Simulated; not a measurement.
# C6H6Ag+: energies up the ladder

Wanted for C6H6Ag+: energies up the ladder. Charge +1.

Computed with an electronic-structure code (the levels named in each step, unless a step's input says otherwise).

## Step 1: Starting point

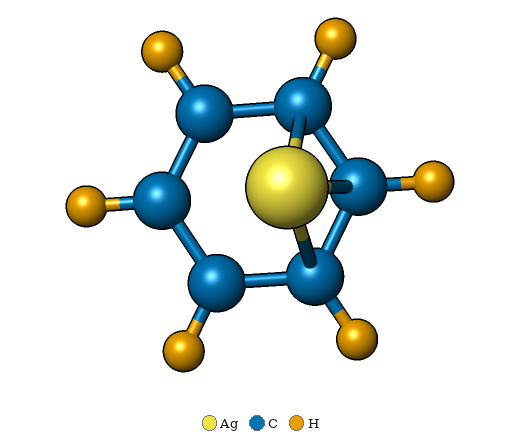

Start, viewed from a chosen angle; silver yellow, carbon blue, hydrogen amber.

Coordinates:

```xyz
13

Ag   -0.7364    0.4530   -0.4175
C     0.0183   -1.1318    1.4488
C     0.4645   -1.9124    0.3744
C     1.4520   -1.4058   -0.4988
C     1.9757   -0.1437   -0.2986
C     1.5381    0.6470    0.7719
C     0.5666    0.1669    1.6478
H    -0.6311   -1.5673    2.1980
H     0.1332   -2.9379    0.2836
H     1.8634   -2.0482   -1.2648
H     2.8056    0.1898   -0.9066
H     2.0513    1.5721    1.0033
H     0.3449    0.7046    2.5625
```

## Step 2: A rough first relaxation, PBE-D4/def2-SVP

The input, input.yaml:

```yaml
crystal:
  periodic: [false, false, false]
  atoms:
    - { symbol: Ag, position_ang: [-0.73636, 0.45295, -0.41753] }
    - { symbol: C, position_ang: [0.01828, -1.13179, 1.44881] }
    - { symbol: C, position_ang: [0.46447, -1.91237, 0.3744] }
    - { symbol: C, position_ang: [1.45204, -1.40581, -0.49879] }
    - { symbol: C, position_ang: [1.97566, -0.14374, -0.29863] }
    - { symbol: C, position_ang: [1.53815, 0.64699, 0.77192] }
    - { symbol: C, position_ang: [0.56664, 0.16691, 1.64778] }
    - { symbol: H, position_ang: [-0.63112, -1.56732, 2.19799] }
    - { symbol: H, position_ang: [0.13321, -2.93787, 0.28355] }
    - { symbol: H, position_ang: [1.86343, -2.04825, -1.26477] }
    - { symbol: H, position_ang: [2.80558, 0.18975, -0.90663] }
    - { symbol: H, position_ang: [2.05131, 1.57207, 1.00333] }
    - { symbol: H, position_ang: [0.34491, 0.70463, 2.56245] }
total_charge: 1
basis:
  gaussian: { orbitals: def2-SVP }
hamiltonian:
  xc: pbe
  dispersion: d4
relax:
  f_tol: 0.03
  max_steps: 200
```

On the command line:

```bash
dft run input.yaml --threads 4 --pin off --max-ram 10240MiB --backend cpu --events-out ev --progress --plain --runs-dir out
```

What it wrote, shortened:

```text
Warning: RAYON_NUM_THREADS=4 ignored (pool sized by the plan → 4); use --threads N
[...]
Functional definition: PBE
[...]
1578 factors; their error is unknown
[...]
mean field -10299.16849672 eV, -378.4874612274 hartree, gradient 3.5e-5 eV, S^2 0.000000; 0 other end points of the search recorded, 0 dependent functions left out
[...]
reference -10299.16855032 eV, -378.4874631970 hartree; 30, 30 occupied and 115, 115 virtual orbitals, 1578 factors
relax step   1: F+E_penalty+E_count = -10299.58214959 eV  Δ(F+E_penalty+E_count) = +0.000e0 eV  max|allowed force component| = 8.383e-1 eV/Å  Δτ_max = 0.0000 Å  (32 SCF iters, accepted)
[...]
relax step   3: F+E_penalty+E_count = -10299.75323321 eV  Δ(F+E_penalty+E_count) = -4.589e-2 eV  max|allowed force component| = 2.962e-1 eV/Å  Δτ_max = 0.1109 Å  (31 SCF iters, accepted)
[...]
relax step   5: F+E_penalty+E_count = -10299.84428984 eV  Δ(F+E_penalty+E_count) = -4.314e-2 eV  max|allowed force component| = 1.530e-1 eV/Å  Δτ_max = 0.1952 Å  (31 SCF iters, accepted)
[...]
relax step   7: F+E_penalty+E_count = -10299.86610176 eV  Δ(F+E_penalty+E_count) = -7.282e-4 eV  max|allowed force component| = 1.858e-1 eV/Å  Δτ_max = 0.1035 Å  (31 SCF iters, accepted)
[...]
relax step   8: F+E_penalty+E_count = -10299.86968441 eV  Δ(F+E_penalty+E_count) = -3.583e-3 eV  max|allowed force component| = 3.441e-2 eV/Å  Δτ_max = 0.0206 Å  (33 SCF iters, accepted)
[...]
1578 factors; their error is unknown
[...]
mean field -10299.47494564 eV, -378.4987230176 hartree, gradient 1.1e-5 eV, S^2 0.000000; 1 other end points of the search recorded, 0 dependent functions left out
[...]
reference -10299.47500381 eV, -378.4987251552 hartree; 30, 30 occupied and 115, 115 virtual orbitals, 1578 factors
Total energy: -10299.86980577 eV, -378.5132338594 hartree
Atom 0 at    -1.103033     0.901949     0.192505 Å, force    -0.002716    -0.001618    -0.000432 eV/Å
Atom 1 at     0.008950    -1.164100     1.369864 Å, force     0.000143    -0.008844    -0.009674 eV/Å
Atom 2 at     0.547919    -1.989146     0.365313 Å, force    -0.002203     0.009019     0.008566 eV/Å
Atom 3 at     1.591683    -1.516793    -0.449818 Å, force     0.002395     0.000546    -0.004869 eV/Å
Atom 4 at     2.089318    -0.208294    -0.299338 Å, force    -0.006201     0.002084     0.009439 eV/Å
Atom 5 at     1.565929     0.636999     0.692469 Å, force    -0.001155    -0.010198    -0.000148 eV/Å
Atom 6 at     0.525516     0.162082     1.554870 Å, force     0.009567     0.005707    -0.010057 eV/Å
Atom 7 at    -0.746981    -1.557338     2.067386 Å, force    -0.003273    -0.001384     0.004325 eV/Å
Atom 8 at     0.169021    -3.014251     0.241082 Å, force     0.000183    -0.003350    -0.001821 eV/Å
Atom 9 at     2.028256    -2.179941    -1.211959 Å, force     0.000035     0.001528     0.000147 eV/Å
Atom 10 at     2.907418     0.148280    -0.942397 Å, force     0.002679    -0.002856    -0.003326 eV/Å
Atom 11 at     1.995929     1.636723     0.857530 Å, force     0.000904     0.005589     0.002086 eV/Å
Atom 12 at     0.266276     0.729981     2.466374 Å, force    -0.000358     0.003777     0.005764 eV/Å
Dipole moment:    -0.088951     0.044796    -0.081031 e Å
```

Wall time 25 s (4 threads of Arm Neoverse V1, shared host); peak memory 0.22 GiB.

Step by step:

```csv
step,E - E(step 1) (eV),largest force component (eV/Å)
1,0.0000,0.8383
2,-0.1252,0.5617
3,-0.1711,0.2962
4,-0.2190,0.2899
5,-0.2621,0.1530
6,-0.2832,0.1638
7,-0.2840,0.1858
8,-0.2875,0.0344
9,-0.2876,0.0102
```

Step 1 is the start.

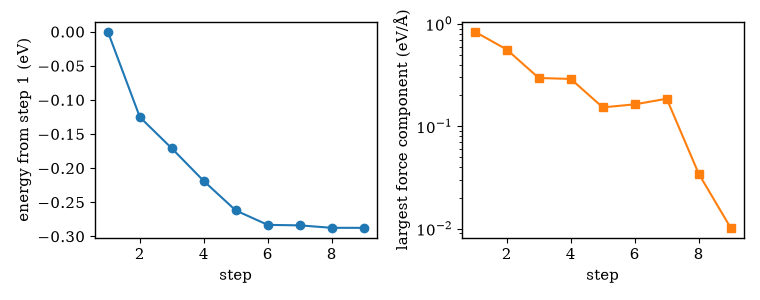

Energy and largest force along the relaxation.

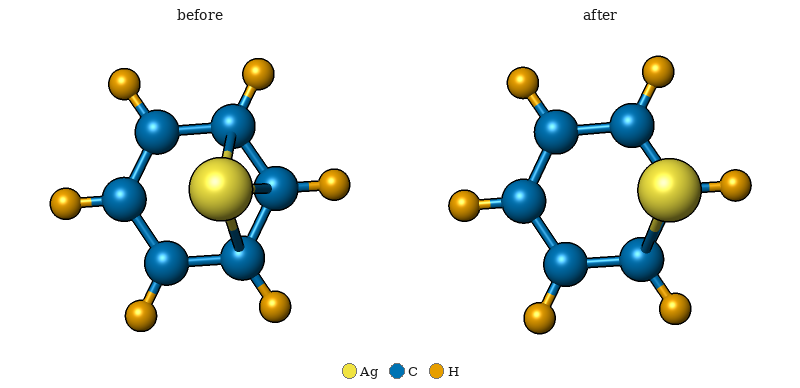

Before and after, at one scale.

Before: Bond lengths: C2–C3 1.401 Å, C3–C4 1.412 Å, C4–C5 1.381 Å, C5–C6 1.401 Å, C2–C7 1.424 Å, C6–C7 1.393 Å, C2–H8 1.083 Å, C3–H9 1.081 Å, C4–H10 1.081 Å, C5–H11 1.082 Å, C6–H12 1.083 Å, C7–H13 1.084 Å. Angles (14 of 18 angles, heavy atoms first): C3–C2–C7 119.5°, C2–C3–C4 119.8°, C3–C4–C5 120.2°, C4–C5–C6 120.5°, C5–C6–C7 120.2°, C2–C7–C6 119.7°, C3–C2–H8 119.8°, C7–C2–H8 120.1°, C2–C3–H9 119.7°, C4–C3–H9 120.2°, C3–C4–H10 119.4°, C5–C4–H10 120.1°, C4–C5–H11 119.4°, C6–C5–H11 119.7°.

After: Bond lengths: C2–C3 1.407 Å, C3–C4 1.406 Å, C4–C5 1.408 Å, C5–C6 1.404 Å, Ag1–C7 2.248 Å, C2–C7 1.435 Å, C6–C7 1.432 Å, C2–H8 1.101 Å, C3–H9 1.100 Å, C4–H10 1.101 Å, C5–H11 1.100 Å, C6–H12 1.101 Å, C7–H13 1.105 Å. Angles (14 of 21 angles, heavy atoms first): C3–C2–C7 119.7°, C2–C3–C4 120.1°, C3–C4–C5 120.8°, C4–C5–C6 120.2°, C5–C6–C7 119.8°, Ag1–C7–C2 88.0°, Ag1–C7–C6 93.0°, C2–C7–C6 119.4°, C3–C2–H8 120.4°, C7–C2–H8 119.7°, C2–C3–H9 119.7°, C4–C3–H9 120.2°, C3–C4–H10 119.6°, C5–C4–H10 119.6°.

## Step 3: Relaxation, PBE0-D4/def2-TZVP

The input, input.yaml:

```yaml
crystal:
  periodic: [false, false, false]
  atoms:
    - { symbol: Ag, position_ang: [-1.10303336, 0.90194911, 0.19250457] }
    - { symbol: C, position_ang: [0.0089502, -1.16410024, 1.36986374] }
    - { symbol: C, position_ang: [0.54791852, -1.9891455, 0.36531272] }
    - { symbol: C, position_ang: [1.59168255, -1.51679303, -0.44981824] }
    - { symbol: C, position_ang: [2.08931841, -0.20829434, -0.29933815] }
    - { symbol: C, position_ang: [1.56592908, 0.63699857, 0.69246913] }
    - { symbol: C, position_ang: [0.52551576, 0.162082, 1.55487034] }
    - { symbol: H, position_ang: [-0.74698147, -1.55733832, 2.06738618] }
    - { symbol: H, position_ang: [0.16902091, -3.01425117, 0.24108164] }
    - { symbol: H, position_ang: [2.02825609, -2.17994107, -1.21195881] }
    - { symbol: H, position_ang: [2.90741802, 0.14827969, -0.94239686] }
    - { symbol: H, position_ang: [1.99592896, 1.63672324, 0.85753016] }
    - { symbol: H, position_ang: [0.26627633, 0.72998106, 2.46637358] }
total_charge: 1
basis:
  gaussian: { orbitals: def2-TZVP }
hamiltonian:
  xc: pbe0
  dispersion: d4
relax:
  f_tol: 0.004
  max_steps: 150
```

On the command line:

```bash
dft run input.yaml --threads 4 --pin off --max-ram 10240MiB --backend cpu --events-out ev --progress --plain --runs-dir out
```

What it wrote, shortened:

```text
Warning: RAYON_NUM_THREADS=4 ignored (pool sized by the plan → 4); use --threads N
[...]
Functional definition: PBE0
[...]
1730 factors; their error is unknown
[...]
mean field -10307.42736932 eV, -378.7909691974 hartree, gradient 1.4e-5 eV, S^2 0.000000; 0 other end points of the search recorded, 0 dependent functions left out
[...]
reference -10307.42740470 eV, -378.7909704976 hartree; 30, 30 occupied and 232, 232 virtual orbitals, 1730 factors
relax step   1: F+E_penalty+E_count = -10307.76110585 eV  Δ(F+E_penalty+E_count) = +0.000e0 eV  max|allowed force component| = 5.402e-1 eV/Å  Δτ_max = 0.0000 Å  (34 SCF iters, accepted)
[...]
relax step   5: F+E_penalty+E_count = -10307.84823624 eV  Δ(F+E_penalty+E_count) = -3.130e-4 eV  max|allowed force component| = 1.234e-2 eV/Å  Δτ_max = 0.0185 Å  (33 SCF iters, accepted)
[...]
Atom 3 at     1.564568    -1.492415    -0.444765 Å, force     0.002932    -0.001007    -0.000622 eV/Å
Atom 4 at     2.063486    -0.204509    -0.286148 Å, force    -0.001378    -0.003061    -0.002345 eV/Å
Atom 5 at     1.563490     0.620848     0.713824 Å, force    -0.000551     0.000637     0.001648 eV/Å
Atom 6 at     0.553319     0.144343     1.576082 Å, force    -0.000340     0.000113     0.002113 eV/Å
Atom 7 at    -0.710445    -1.542808     2.072965 Å, force     0.000195    -0.000586    -0.000753 eV/Å
Atom 8 at     0.163573    -2.968503     0.243843 Å, force    -0.000674     0.000479     0.000996 eV/Å
Atom 9 at     1.978038    -2.137154    -1.211140 Å, force    -0.000756     0.000322     0.000184 eV/Å
Atom 10 at     2.860120     0.151968    -0.927827 Å, force    -0.000207     0.001305     0.001119 eV/Å
Atom 11 at     1.989585     1.603641     0.879706 Å, force     0.000548    -0.000421    -0.000836 eV/Å
Atom 12 at     0.273471     0.717820     2.455430 Å, force     0.000158    -0.000341    -0.000467 eV/Å
Dipole moment:    -0.159216     0.096261    -0.095479 e Å
```

It took 54 s on 4 threads of Arm Neoverse V1, shared host; peak memory 0.94 GiB.

The steps of the relaxation:

```
step  energy from step 1 (eV)  largest force component (eV/Å)
   1                   0.0000                          0.5402
   2                  -0.0784                          0.1444
   3                  -0.0856                          0.0654
   4                  -0.0868                          0.0321
   5                  -0.0871                          0.0123
   6                  -0.0872                          0.0031
```

Step 1 is the start.

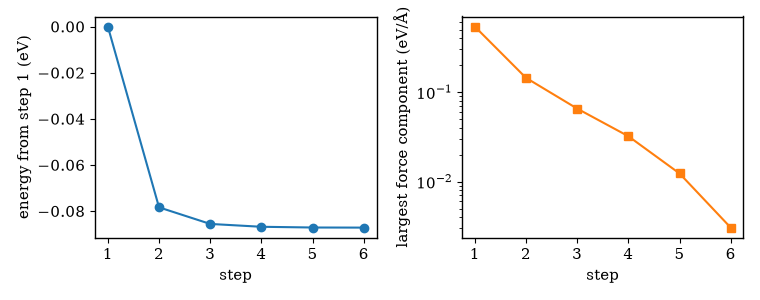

Energy and largest force along the relaxation.

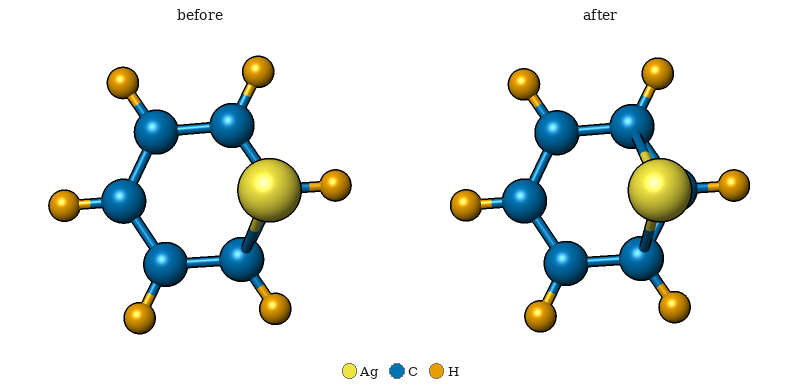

Before and after, at one scale.

Before: Bond lengths: C2–C3 1.407 Å, C3–C4 1.406 Å, C4–C5 1.408 Å, C5–C6 1.404 Å, Ag1–C7 2.248 Å, C2–C7 1.435 Å, C6–C7 1.432 Å, C2–H8 1.101 Å, C3–H9 1.100 Å, C4–H10 1.101 Å, C5–H11 1.100 Å, C6–H12 1.101 Å, C7–H13 1.105 Å. Angles (14 of 21 angles, heavy atoms first): C3–C2–C7 119.7°, C2–C3–C4 120.1°, C3–C4–C5 120.8°, C4–C5–C6 120.2°, C5–C6–C7 119.8°, Ag1–C7–C2 88.0°, Ag1–C7–C6 93.0°, C2–C7–C6 119.4°, C3–C2–H8 120.4°, C7–C2–H8 119.7°, C2–C3–H9 119.7°, C4–C3–H9 120.2°, C3–C4–H10 119.6°, C5–C4–H10 119.6°.

After: Bond lengths: C2–C3 1.392 Å, C3–C4 1.389 Å, C4–C5 1.390 Å, C5–C6 1.390 Å, Ag1–C7 2.280 Å, C2–C7 1.413 Å, C6–C7 1.411 Å, C2–H8 1.084 Å, C3–H9 1.083 Å, C4–H10 1.084 Å, C5–H11 1.083 Å, C6–H12 1.084 Å, C7–H13 1.086 Å. Angles (14 of 21 angles, heavy atoms first): C3–C2–C7 119.7°, C2–C3–C4 120.1°, C3–C4–C5 120.7°, C4–C5–C6 120.2°, C5–C6–C7 119.8°, Ag1–C7–C2 85.6°, Ag1–C7–C6 89.8°, C2–C7–C6 119.4°, C3–C2–H8 120.4°, C7–C2–H8 119.7°, C2–C3–H9 119.7°, C4–C3–H9 120.2°, C3–C4–H10 119.7°, C5–C4–H10 119.7°.

## Step 4: Relaxation, PBE0-D4/def2-SVP

The input, input.yaml:

```yaml
crystal:
  periodic: [false, false, false]
  atoms:
    - { symbol: Ag, position_ang: [-1.02913141, 0.81074628, 0.07567877] }
    - { symbol: C, position_ang: [0.03159527, -1.15521319, 1.38392692] }
    - { symbol: C, position_ang: [0.54453008, -1.96261453, 0.37230384] }
    - { symbol: C, position_ang: [1.56456779, -1.49241507, -0.44476469] }
    - { symbol: C, position_ang: [2.06348559, -0.20450859, -0.28614753] }
    - { symbol: C, position_ang: [1.56349027, 0.62084848, 0.71382372] }
    - { symbol: C, position_ang: [0.55331908, 0.14434294, 1.5760819] }
    - { symbol: H, position_ang: [-0.71044478, -1.54280824, 2.07296459] }
    - { symbol: H, position_ang: [0.16357335, -2.96850298, 0.24384256] }
    - { symbol: H, position_ang: [1.97803811, -2.13715363, -1.21113956] }
    - { symbol: H, position_ang: [2.86012012, 0.15196827, -0.92782674] }
    - { symbol: H, position_ang: [1.98958511, 1.60364061, 0.87970628] }
    - { symbol: H, position_ang: [0.27347142, 0.71781965, 2.45542994] }
total_charge: 1
basis:
  gaussian: { orbitals: def2-SVP }
hamiltonian:
  xc: pbe0
  dispersion: d4
relax:
  f_tol: 0.004
  max_steps: 80
```

On the command line:

```bash
dft run input.yaml --threads 4 --pin off --max-ram 10240MiB --backend cpu --events-out ev --progress --plain --runs-dir out
```

What it wrote, shortened:

```text
Warning: RAYON_NUM_THREADS=4 ignored (pool sized by the plan → 4); use --threads N
[...]
[... 1 set-up line as earlier in the session ...]
[...]
1707 factors; integrals over basis functions are off by at most 3.1e-4 eV
[...]
mean field -10299.88305899 eV, -378.5137209065 hartree, gradient 4.3e-5 eV, S^2 0.000000; 0 other end points of the search recorded, 0 dependent functions left out
[...]
reference -10299.88310215 eV, -378.5137224926 hartree; 30, 30 occupied and 115, 115 virtual orbitals, 1707 factors
relax step   1: F+E_penalty+E_count = -10300.22136756 eV  Δ(F+E_penalty+E_count) = +0.000e0 eV  max|allowed force component| = 3.071e-1 eV/Å  Δτ_max = 0.0000 Å  (30 SCF iters, accepted)
[...]
relax step   5: F+E_penalty+E_count = -10300.24028311 eV  Δ(F+E_penalty+E_count) = -6.403e-5 eV  max|allowed force component| = 4.110e-3 eV/Å  Δτ_max = 0.0190 Å  (35 SCF iters, accepted)
[...]
Atom 3 at     1.563768    -1.475034    -0.464011 Å, force     0.000503     0.000028    -0.001286 eV/Å
Atom 4 at     2.125485    -0.208933    -0.261915 Å, force     0.000279     0.000484    -0.000652 eV/Å
Atom 5 at     1.638421     0.629543     0.739034 Å, force     0.000526     0.000901     0.000500 eV/Å
Atom 6 at     0.588389     0.193366     1.571201 Å, force    -0.000818     0.000085    -0.000616 eV/Å
Atom 7 at    -0.711972    -1.489093     2.080658 Å, force     0.000404     0.000484    -0.000913 eV/Å
Atom 8 at     0.087864    -2.914141     0.189398 Å, force     0.000103     0.000725    -0.000604 eV/Å
Atom 9 at     1.962556    -2.127691    -1.243924 Å, force    -0.000071     0.000447     0.000197 eV/Å
Atom 10 at     2.959861     0.120642    -0.885174 Å, force    -0.000074    -0.000526     0.000408 eV/Å
Atom 11 at     2.094376     1.607160     0.911544 Å, force    -0.000416    -0.000550    -0.000253 eV/Å
Atom 12 at     0.298729     0.786707     2.444867 Å, force     0.000076     0.000245    -0.000438 eV/Å
Dipole moment:    -0.187935     0.100580    -0.106654 e Å
```

Wall time 67 s (4 threads of Arm Neoverse V1, shared host); peak memory 0.47 GiB.

Step by step:

| step | energy from step 1 (eV) | largest force component (eV/Å) |
| --- | --- | --- |
| 1 | 0.0000 | 0.3071 |
| 2 | -0.0178 | 0.0749 |
| 3 | -0.0187 | 0.0233 |
| 4 | -0.0189 | 0.0060 |
| 5 | -0.0189 | 0.0041 |
| 6 | -0.0189 | 0.0237 |
| 7 | -0.0191 | 0.0110 |
| 8 | -0.0192 | 0.0073 |
| 9 | -0.0194 | 0.0145 |
| 10 | -0.0198 | 0.0595 |
| 11 | -0.0203 | 0.0334 |
| 12 | -0.0197 | 0.0875 |
| 13 | -0.0204 | 0.0140 |
| 14 | -0.0205 | 0.0028 |
| 15 | -0.0200 | 0.0335 |
| 16 | -0.0205 | 0.0022 |

Step 1 is the start. Steps 12, 15 were tried and not accepted.

Before: Bond lengths: C2–C3 1.392 Å, C3–C4 1.389 Å, C4–C5 1.390 Å, C5–C6 1.390 Å, Ag1–C7 2.280 Å, C2–C7 1.413 Å, C6–C7 1.411 Å, C2–H8 1.084 Å, C3–H9 1.083 Å, C4–H10 1.084 Å, C5–H11 1.083 Å, C6–H12 1.084 Å, C7–H13 1.086 Å. Angles (14 of 21 angles, heavy atoms first): C3–C2–C7 119.7°, C2–C3–C4 120.1°, C3–C4–C5 120.7°, C4–C5–C6 120.2°, C5–C6–C7 119.8°, Ag1–C7–C2 85.6°, Ag1–C7–C6 89.8°, C2–C7–C6 119.4°, C3–C2–H8 120.4°, C7–C2–H8 119.7°, C2–C3–H9 119.7°, C4–C3–H9 120.2°, C3–C4–H10 119.7°, C5–C4–H10 119.7°.

After: Bond lengths: Ag1–C2 2.387 Å, C2–C3 1.409 Å, C3–C4 1.394 Å, C4–C5 1.400 Å, C5–C6 1.394 Å, Ag1–C7 2.385 Å, C2–C7 1.423 Å, C6–C7 1.409 Å, C2–H8 1.095 Å, C3–H9 1.092 Å, C4–H10 1.092 Å, C5–H11 1.092 Å, C6–H12 1.092 Å, C7–H13 1.095 Å. Angles (14 of 25 angles, heavy atoms first): Ag1–C2–C3 101.1°, Ag1–C2–C7 72.6°, C3–C2–C7 119.6°, C2–Ag1–C7 34.7°, C2–C3–C4 119.9°, C3–C4–C5 120.5°, C4–C5–C6 120.5°, C5–C6–C7 119.9°, Ag1–C7–C2 72.7°, Ag1–C7–C6 101.0°, C2–C7–C6 119.6°, Ag1–C2–H8 102.3°, C3–C2–H8 120.0°, C7–C2–H8 119.9°.

(Part 1 of 2 ends here.)
